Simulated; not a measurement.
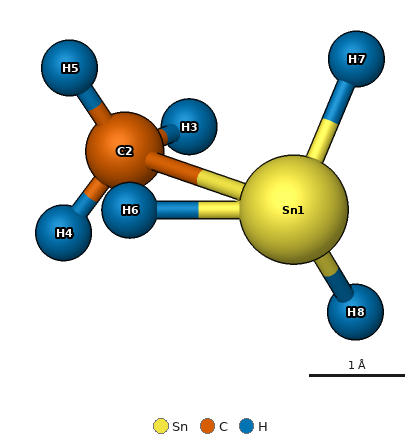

Fig. 1: The starting structure (ball-and-stick view, seen at a tilt; atoms are numbered from 1 in the order of the input). Sticks mark near contacts. Bond lengths as drawn: C–H 1.10 Å, C–Sn 2.53 Å and H–Sn 1.73 to 1.74 Å.

# Molecular dynamics of CH6Sn (part 1 of 3)

- system: CH6Sn
- method: RKS PBE-D4/def2-SVP

It belongs to a series of runs on one base structure; here: dynamics from the highest image of the converged band. Figures and captions count atoms from 1; the log counts them from 0 in places.

Input file
```yaml
crystal:
  periodic: [false, false, false]
  atoms:
    - { symbol: Sn, position_ang: [0.322603, 0.028362, -0.513354] }
    - { symbol: C, position_ang: [1.166834, -0.001887, 1.876269] }
    - { symbol: H, position_ang: [0.189313, -0.126514, 2.374289] }
    - { symbol: H, position_ang: [1.830868, -0.862384, 2.068556] }
    - { symbol: H, position_ang: [1.638909, 0.960048, 2.140895] }
    - { symbol: H, position_ang: [1.896812, 0.112934, 0.188676] }
    - { symbol: H, position_ang: [-0.695424, 1.35226, -0.040101] }
    - { symbol: H, position_ang: [-0.491515, -1.462819, -0.156931] }
basis:
  gaussian: { orbitals: def2-SVP }
hamiltonian:
  xc: pbe
  dispersion: d4
md:
  timestep: 0.5
  n_steps: 200
  ensemble: nve
  temperature: 100.0
  initial_velocities: maxwell_boltzmann
  seed: 6050
```

Launch command:
```bash
dft run input.yaml --threads 1 --pin off --max-ram 2048MiB --backend cpu --events-out ev --progress --plain --runs-dir out
```

The program's output
```
Engine: dft, x86_64-unknown-linux-gnu
Functional definition: PBE
  parameter kappa = 0.804
  parameter beta = 0.06672455060314922
  exchange = pbe_x(kappa = kappa, mu = beta*pi^2/3)
  correlation = pbe_c(beta = beta)
797 factors; their error is unknown
mean field evaluation 1: about -6949.3803 eV, gradient 6.1e1 eV
mean field evaluation 2: about -6915.6673 eV, gradient 1.0e2 eV
mean field evaluation 4: about -6959.7273 eV, gradient 1.2e1 eV
mean field evaluation 8: about -6960.5311 eV, gradient 1.1e-1 eV
mean field evaluation 16: about -6960.5166 eV, gradient 3.9e-5 eV
mean field -6960.51664343 eV, -255.7942686385 hartree, gradient 3.9e-5 eV, S^2 0.000000; 0 other end points of the search recorded, 0 dependent functions left out
the calculation of the forces begins
reference -6960.51667875 eV, -255.7942699363 hartree; 17, 17 occupied and 53, 53 virtual orbitals, 797 factors
md step     0: t =     0.00 fs  T =   100.0 K  F+E_penalty+E_count = -6960.63487836 eV  E_kin = 0.077556 eV  conserved = -6960.55732236 eV  (25 SCF iters)
these checks for a lower state are left out or cut short: starts, cluster_reference, orbital_swaps, neighbouring_geometries, increment
797 factors; their error is unknown
mean field -6960.51466385 eV, -255.7941958901 hartree, gradient 1.2e-5 eV, S^2 0.000000; 0 other end points of the search recorded, 0 dependent functions left out
the calculation of the forces begins
reference -6960.51469915 eV, -255.7941971873 hartree; 17, 17 occupied and 53, 53 virtual orbitals, 797 factors
md step     1: t =     0.50 fs  T =    97.5 K  F+E_penalty+E_count = -6960.63292340 eV  E_kin = 0.075628 eV  conserved = -6960.55729585 eV  (28 SCF iters)
[... from here on the SCF iterations and repeated set-up lines of each step are left out, up to the last step ...]
md step     2: t =     1.00 fs  T =    90.6 K  F+E_penalty+E_count = -6960.62744286 eV  E_kin = 0.070233 eV  conserved = -6960.55721035 eV  (28 SCF iters)
md step     3: t =     1.50 fs  T =    80.8 K  F+E_penalty+E_count = -6960.61979242 eV  E_kin = 0.062702 eV  conserved = -6960.55709026 eV  (28 SCF iters)
md step     4: t =     2.00 fs  T =    70.8 K  F+E_penalty+E_count = -6960.61185705 eV  E_kin = 0.054882 eV  conserved = -6960.55697460 eV  (28 SCF iters)
md step     5: t =     2.50 fs  T =    62.6 K  F+E_penalty+E_count = -6960.60544510 eV  E_kin = 0.048543 eV  conserved = -6960.55690209 eV  (28 SCF iters)
md step     6: t =     3.00 fs  T =    57.8 K  F+E_penalty+E_count = -6960.60169301 eV  E_kin = 0.044799 eV  conserved = -6960.55689404 eV  (28 SCF iters)
md step     7: t =     3.50 fs  T =    56.5 K  F+E_penalty+E_count = -6960.60073775 eV  E_kin = 0.043793 eV  conserved = -6960.55694479 eV  (22 SCF iters)
md step     8: t =     4.00 fs  T =    57.7 K  F+E_penalty+E_count = -6960.60179990 eV  E_kin = 0.044774 eV  conserved = -6960.55702570 eV  (28 SCF iters)
md step     9: t =     4.50 fs  T =    60.0 K  F+E_penalty+E_count = -6960.60361965 eV  E_kin = 0.046520 eV  conserved = -6960.55709977 eV  (28 SCF iters)
md step    10: t =     5.00 fs  T =    61.7 K  F+E_penalty+E_count = -6960.60502639 eV  E_kin = 0.047888 eV  conserved = -6960.55713799 eV  (28 SCF iters)
md step    11: t =     5.50 fs  T =    62.2 K  F+E_penalty+E_count = -6960.60539377 eV  E_kin = 0.048265 eV  conserved = -6960.55712904 eV  (28 SCF iters)
md step    12: t =     6.00 fs  T =    61.6 K  F+E_penalty+E_count = -6960.60482716 eV  E_kin = 0.047747 eV  conserved = -6960.55707971 eV  (28 SCF iters)
md step    13: t =     6.50 fs  T =    60.7 K  F+E_penalty+E_count = -6960.60406964 eV  E_kin = 0.047061 eV  conserved = -6960.55700875 eV  (28 SCF iters)
md step    14: t =     7.00 fs  T =    61.0 K  F+E_penalty+E_count = -6960.60421552 eV  E_kin = 0.047277 eV  conserved = -6960.55693871 eV  (28 SCF iters)
md step    15: t =     7.50 fs  T =    63.8 K  F+E_penalty+E_count = -6960.60635630 eV  E_kin = 0.049467 eV  conserved = -6960.55688922 eV  (28 SCF iters)
md step    16: t =     8.00 fs  T =    70.1 K  F+E_penalty+E_count = -6960.61126788 eV  E_kin = 0.054395 eV  conserved = -6960.55687259 eV  (27 SCF iters)
md step    17: t =     8.50 fs  T =    80.4 K  F+E_penalty+E_count = -6960.61921096 eV  E_kin = 0.062319 eV  conserved = -6960.55689185 eV  (27 SCF iters)
md step    18: t =     9.00 fs  T =    94.0 K  F+E_penalty+E_count = -6960.62988004 eV  E_kin = 0.072940 eV  conserved = -6960.55694033 eV  (26 SCF iters)
md step    19: t =     9.50 fs  T =   110.3 K  F+E_penalty+E_count = -6960.64250996 eV  E_kin = 0.085508 eV  conserved = -6960.55700232 eV  (28 SCF iters)
md step    20: t =    10.00 fs  T =   127.7 K  F+E_penalty+E_count = -6960.65612784 eV  E_kin = 0.099073 eV  conserved = -6960.55705499 eV  (28 SCF iters)
md step    21: t =    10.50 fs  T =   145.5 K  F+E_penalty+E_count = -6960.66991539 eV  E_kin = 0.112842 eV  conserved = -6960.55707301 eV  (27 SCF iters)
md step    22: t =    11.00 fs  T =   163.2 K  F+E_penalty+E_count = -6960.68361149 eV  E_kin = 0.126578 eV  conserved = -6960.55703391 eV  (27 SCF iters)
md step    23: t =    11.50 fs  T =   181.7 K  F+E_penalty+E_count = -6960.69785595 eV  E_kin = 0.140929 eV  conserved = -6960.55692670 eV  (27 SCF iters)
md step    24: t =    12.00 fs  T =   203.2 K  F+E_penalty+E_count = -6960.71435148 eV  E_kin = 0.157594 eV  conserved = -6960.55675751 eV  (27 SCF iters)
md step    25: t =    12.50 fs  T =   231.1 K  F+E_penalty+E_count = -6960.73575642 eV  E_kin = 0.179206 eV  conserved = -6960.55655085 eV  (27 SCF iters)
md step    26: t =    13.00 fs  T =   269.4 K  F+E_penalty+E_count = -6960.76530617 eV  E_kin = 0.208966 eV  conserved = -6960.55634026 eV  (27 SCF iters)
md step    27: t =    13.50 fs  T =   322.5 K  F+E_penalty+E_count = -6960.80629369 eV  E_kin = 0.250136 eV  conserved = -6960.55615731 eV  (27 SCF iters)
md step    28: t =    14.00 fs  T =   394.0 K  F+E_penalty+E_count = -6960.86159525 eV  E_kin = 0.305571 eV  conserved = -6960.55602474 eV  (27 SCF iters)
md step    29: t =    14.50 fs  T =   486.6 K  F+E_penalty+E_count = -6960.93336905 eV  E_kin = 0.377414 eV  conserved = -6960.55595547 eV  (26 SCF iters)
md step    30: t =    15.00 fs  T =   602.1 K  F+E_penalty+E_count = -6961.02293858 eV  E_kin = 0.466982 eV  conserved = -6960.55595621 eV  (27 SCF iters, 3 dispersion substeps)
md step    31: t =    15.50 fs  T =   740.8 K  F+E_penalty+E_count = -6961.13065177 eV  E_kin = 0.574564 eV  conserved = -6960.55608792 eV  (26 SCF iters, 3 dispersion substeps)
md step    32: t =    16.00 fs  T =   900.9 K  F+E_penalty+E_count = -6961.25517580 eV  E_kin = 0.698664 eV  conserved = -6960.55651169 eV  (26 SCF iters, 3 dispersion substeps)
md step    33: t =    16.50 fs  T =  1075.2 K  F+E_penalty+E_count = -6961.39137452 eV  E_kin = 0.833845 eV  conserved = -6960.55752987 eV  (26 SCF iters, 3 dispersion substeps)
md step    34: t =    17.00 fs  T =  1246.5 K  F+E_penalty+E_count = -6961.52629228 eV  E_kin = 0.966738 eV  conserved = -6960.55955442 eV  (26 SCF iters, 3 dispersion substeps)
md step    35: t =    17.50 fs  T =  1381.1 K  F+E_penalty+E_count = -6961.63399390 eV  E_kin = 1.071137 eV  conserved = -6960.56285645 eV  (26 SCF iters, 3 dispersion substeps)
md step    36: t =    18.00 fs  T =  1426.7 K  F+E_penalty+E_count = -6961.67337952 eV  E_kin = 1.106515 eV  conserved = -6960.56686502 eV  (26 SCF iters, 3 dispersion substeps)
md step    37: t =    18.50 fs  T =  1328.6 K  F+E_penalty+E_count = -6961.59944403 eV  E_kin = 1.030383 eV  conserved = -6960.56906097 eV  (25 SCF iters, 3 dispersion substeps)
md step    38: t =    19.00 fs  T =  1079.1 K  F+E_penalty+E_count = -6961.40206562 eV  E_kin = 0.836903 eV  conserved = -6960.56516293 eV  (26 SCF iters, 3 dispersion substeps)
md step    39: t =    19.50 fs  T =   784.5 K  F+E_penalty+E_count = -6961.16283446 eV  E_kin = 0.608452 eV  conserved = -6960.55438246 eV  (27 SCF iters, 3 dispersion substeps)
md step    40: t =    20.00 fs  T =   651.4 K  F+E_penalty+E_count = -6961.05155404 eV  E_kin = 0.505214 eV  conserved = -6960.54634031 eV  (26 SCF iters, 3 dispersion substeps)
md step    41: t =    20.50 fs  T =   816.9 K  F+E_penalty+E_count = -6961.18492677 eV  E_kin = 0.633570 eV  conserved = -6960.55135662 eV  (27 SCF iters, 3 dispersion substeps)
md step    42: t =    21.00 fs  T =  1195.3 K  F+E_penalty+E_count = -6961.49029005 eV  E_kin = 0.927047 eV  conserved = -6960.56324275 eV  (27 SCF iters, 3 dispersion substeps)
md step    43: t =    21.50 fs  T =  1569.1 K  F+E_penalty+E_count = -6961.78686048 eV  E_kin = 1.216945 eV  conserved = -6960.56991559 eV  (26 SCF iters, 3 dispersion substeps)
md step    44: t =    22.00 fs  T =  1787.0 K  F+E_penalty+E_count = -6961.95516247 eV  E_kin = 1.385912 eV  conserved = -6960.56924997 eV  (26 SCF iters, 3 dispersion substeps)
md step    45: t =    22.50 fs  T =  1826.7 K  F+E_penalty+E_count = -6961.98206391 eV  E_kin = 1.416702 eV  conserved = -6960.56536159 eV  (26 SCF iters, 3 dispersion substeps)
md step    46: t =    23.00 fs  T =  1738.9 K  F+E_penalty+E_count = -6961.91017889 eV  E_kin = 1.348637 eV  conserved = -6960.56154233 eV  (26 SCF iters, 3 dispersion substeps)
md step    47: t =    23.50 fs  T =  1585.9 K  F+E_penalty+E_count = -6961.78889245 eV  E_kin = 1.229995 eV  conserved = -6960.55889713 eV  (26 SCF iters, 3 dispersion substeps)
md step    48: t =    24.00 fs  T =  1414.8 K  F+E_penalty+E_count = -6961.65463697 eV  E_kin = 1.097259 eV  conserved = -6960.55737847 eV  (27 SCF iters, 3 dispersion substeps)
md step    49: t =    24.50 fs  T =  1254.0 K  F+E_penalty+E_count = -6961.52917062 eV  E_kin = 0.972541 eV  conserved = -6960.55662991 eV  (27 SCF iters, 3 dispersion substeps)
md step    50: t =    25.00 fs  T =  1118.3 K  F+E_penalty+E_count = -6961.42361546 eV  E_kin = 0.867286 eV  conserved = -6960.55632911 eV  (28 SCF iters, 3 dispersion substeps)
md step    51: t =    25.50 fs  T =  1014.0 K  F+E_penalty+E_count = -6961.34269582 eV  E_kin = 0.786440 eV  conserved = -6960.55625589 eV  (28 SCF iters, 3 dispersion substeps)
md step    52: t =    26.00 fs  T =   943.1 K  F+E_penalty+E_count = -6961.28772259 eV  E_kin = 0.731451 eV  conserved = -6960.55627200 eV  (28 SCF iters, 3 dispersion substeps)
md step    53: t =    26.50 fs  T =   905.4 K  F+E_penalty+E_count = -6961.25849835 eV  E_kin = 0.702208 eV  conserved = -6960.55629082 eV  (28 SCF iters, 3 dispersion substeps)
md step    54: t =    27.00 fs  T =   900.5 K  F+E_penalty+E_count = -6961.25465087 eV  E_kin = 0.698384 eV  conserved = -6960.55626675 eV  (28 SCF iters, 3 dispersion substeps)
md step    55: t =    27.50 fs  T =   928.7 K  F+E_penalty+E_count = -6961.27644424 eV  E_kin = 0.720251 eV  conserved = -6960.55619303 eV  (28 SCF iters, 3 dispersion substeps)
md step    56: t =    28.00 fs  T =   991.3 K  F+E_penalty+E_count = -6961.32494563 eV  E_kin = 0.768849 eV  conserved = -6960.55609657 eV  (28 SCF iters, 3 dispersion substeps)
md step    57: t =    28.50 fs  T =  1090.3 K  F+E_penalty+E_count = -6961.40166804 eV  E_kin = 0.845630 eV  conserved = -6960.55603787 eV  (27 SCF iters, 3 dispersion substeps)
md step    58: t =    29.00 fs  T =  1226.9 K  F+E_penalty+E_count = -6961.50769115 eV  E_kin = 0.951569 eV  conserved = -6960.55612201 eV  (26 SCF iters, 3 dispersion substeps)
md step    59: t =    29.50 fs  T =  1399.7 K  F+E_penalty+E_count = -6961.64202225 eV  E_kin = 1.085515 eV  conserved = -6960.55650731 eV  (28 SCF iters, 3 dispersion substeps)
md step    60: t =    30.00 fs  T =  1601.2 K  F+E_penalty+E_count = -6961.79924961 eV  E_kin = 1.241836 eV  conserved = -6960.55741311 eV  (26 SCF iters, 3 dispersion substeps)
md step    61: t =    30.50 fs  T =  1814.6 K  F+E_penalty+E_count = -6961.96643091 eV  E_kin = 1.407314 eV  conserved = -6960.55911644 eV  (26 SCF iters, 3 dispersion substeps)
md step    62: t =    31.00 fs  T =  2007.9 K  F+E_penalty+E_count = -6962.11910068 eV  E_kin = 1.557271 eV  conserved = -6960.56182937 eV  (26 SCF iters, 3 dispersion substeps)
md step    63: t =    31.50 fs  T =  2132.8 K  F+E_penalty+E_count = -6962.21945694 eV  E_kin = 1.654145 eV  conserved = -6960.56531210 eV  (26 SCF iters, 3 dispersion substeps)
md step    64: t =    32.00 fs  T =  2133.2 K  F+E_penalty+E_count = -6962.22254166 eV  E_kin = 1.654402 eV  conserved = -6960.56813989 eV  (28 SCF iters, 3 dispersion substeps)
md step    65: t =    32.50 fs  T =  1975.1 K  F+E_penalty+E_count = -6962.09900333 eV  E_kin = 1.531808 eV  conserved = -6960.56719533 eV  (26 SCF iters, 3 dispersion substeps)
md step    66: t =    33.00 fs  T =  1700.2 K  F+E_penalty+E_count = -6961.87856585 eV  E_kin = 1.318593 eV  conserved = -6960.55997276 eV  (27 SCF iters, 3 dispersion substeps)
md step    67: t =    33.50 fs  T =  1452.7 K  F+E_penalty+E_count = -6961.67719604 eV  E_kin = 1.126642 eV  conserved = -6960.55055454 eV  (27 SCF iters, 3 dispersion substeps)
md step    68: t =    34.00 fs  T =  1396.0 K  F+E_penalty+E_count = -6961.63157679 eV  E_kin = 1.082667 eV  conserved = -6960.54890959 eV  (26 SCF iters, 3 dispersion substeps)
md step    69: t =    34.50 fs  T =  1557.8 K  F+E_penalty+E_count = -6961.76496676 eV  E_kin = 1.208141 eV  conserved = -6960.55682531 eV  (26 SCF iters, 3 dispersion substeps)
md step    70: t =    35.00 fs  T =  1803.7 K  F+E_penalty+E_count = -6961.96389081 eV  E_kin = 1.398852 eV  conserved = -6960.56503925 eV  (25 SCF iters, 3 dispersion substeps)
md step    71: t =    35.50 fs  T =  1977.0 K  F+E_penalty+E_count = -6962.10069690 eV  E_kin = 1.533255 eV  conserved = -6960.56744156 eV  (26 SCF iters, 3 dispersion substeps)
md step    72: t =    36.00 fs  T =  2011.0 K  F+E_penalty+E_count = -6962.12511171 eV  E_kin = 1.559678 eV  conserved = -6960.56543350 eV  (25 SCF iters, 3 dispersion substeps)
md step    73: t =    36.50 fs  T =  1923.8 K  F+E_penalty+E_count = -6962.05422655 eV  E_kin = 1.491989 eV  conserved = -6960.56223765 eV  (26 SCF iters, 3 dispersion substeps)
md step    74: t =    37.00 fs  T =  1765.2 K  F+E_penalty+E_count = -6961.92860648 eV  E_kin = 1.369010 eV  conserved = -6960.55959670 eV  (26 SCF iters, 3 dispersion substeps)
md step    75: t =    37.50 fs  T =  1582.2 K  F+E_penalty+E_count = -6961.78498827 eV  E_kin = 1.227119 eV  conserved = -6960.55786961 eV  (27 SCF iters, 3 dispersion substeps)
md step    76: t =    38.00 fs  T =  1407.9 K  F+E_penalty+E_count = -6961.64879463 eV  E_kin = 1.091939 eV  conserved = -6960.55685522 eV  (26 SCF iters, 3 dispersion substeps)
md step    77: t =    38.50 fs  T =  1262.8 K  F+E_penalty+E_count = -6961.53567715 eV  E_kin = 0.979402 eV  conserved = -6960.55627525 eV  (28 SCF iters, 3 dispersion substeps)
md step    78: t =    39.00 fs  T =  1158.8 K  F+E_penalty+E_count = -6961.45467214 eV  E_kin = 0.898754 eV  conserved = -6960.55591787 eV  (27 SCF iters, 3 dispersion substeps)
md step    79: t =    39.50 fs  T =  1102.9 K  F+E_penalty+E_count = -6961.41105549 eV  E_kin = 0.855399 eV  conserved = -6960.55565693 eV  (28 SCF iters, 3 dispersion substeps)
md step    80: t =    40.00 fs  T =  1100.1 K  F+E_penalty+E_count = -6961.40867226 eV  E_kin = 0.853199 eV  conserved = -6960.55547336 eV  (28 SCF iters, 3 dispersion substeps)
md step    81: t =    40.50 fs  T =  1154.1 K  F+E_penalty+E_count = -6961.45047478 eV  E_kin = 0.895051 eV  conserved = -6960.55542347 eV  (28 SCF iters, 3 dispersion substeps)
md step    82: t =    41.00 fs  T =  1266.1 K  F+E_penalty+E_count = -6961.53756424 eV  E_kin = 0.981942 eV  conserved = -6960.55562203 eV  (28 SCF iters, 3 dispersion substeps)
md step    83: t =    41.50 fs  T =  1432.5 K  F+E_penalty+E_count = -6961.66727131 eV  E_kin = 1.111013 eV  conserved = -6960.55625790 eV  (27 SCF iters, 3 dispersion substeps)
md step    84: t =    42.00 fs  T =  1640.6 K  F+E_penalty+E_count = -6961.83000873 eV  E_kin = 1.272414 eV  conserved = -6960.55759425 eV  (27 SCF iters, 3 dispersion substeps)
md step    85: t =    42.50 fs  T =  1863.9 K  F+E_penalty+E_count = -6962.00547054 eV  E_kin = 1.445543 eV  conserved = -6960.55992709 eV  (26 SCF iters, 3 dispersion substeps)
md step    86: t =    43.00 fs  T =  2057.7 K  F+E_penalty+E_count = -6962.15930812 eV  E_kin = 1.595882 eV  conserved = -6960.56342575 eV  (27 SCF iters, 3 dispersion substeps)
md step    87: t =    43.50 fs  T =  2159.8 K  F+E_penalty+E_count = -6962.24262320 eV  E_kin = 1.675024 eV  conserved = -6960.56759923 eV  (27 SCF iters, 3 dispersion substeps)
md step    88: t =    44.00 fs  T =  2104.4 K  F+E_penalty+E_count = -6962.20236215 eV  E_kin = 1.632062 eV  conserved = -6960.57029966 eV  (26 SCF iters, 3 dispersion substeps)
md step    89: t =    44.50 fs  T =  1867.3 K  F+E_penalty+E_count = -6962.01572591 eV  E_kin = 1.448197 eV  conserved = -6960.56752852 eV  (27 SCF iters, 3 dispersion substeps)
```

Cost: the PBE-D4/def2-SVP dynamics run behind this (8 atoms in its input) took 4 min of wall time on one thread of Intel Xeon Platinum 8488C (Sapphire Rapids), with a peak memory of 0.13 GiB. The host was shared, so the time is rough. The program was a development build.
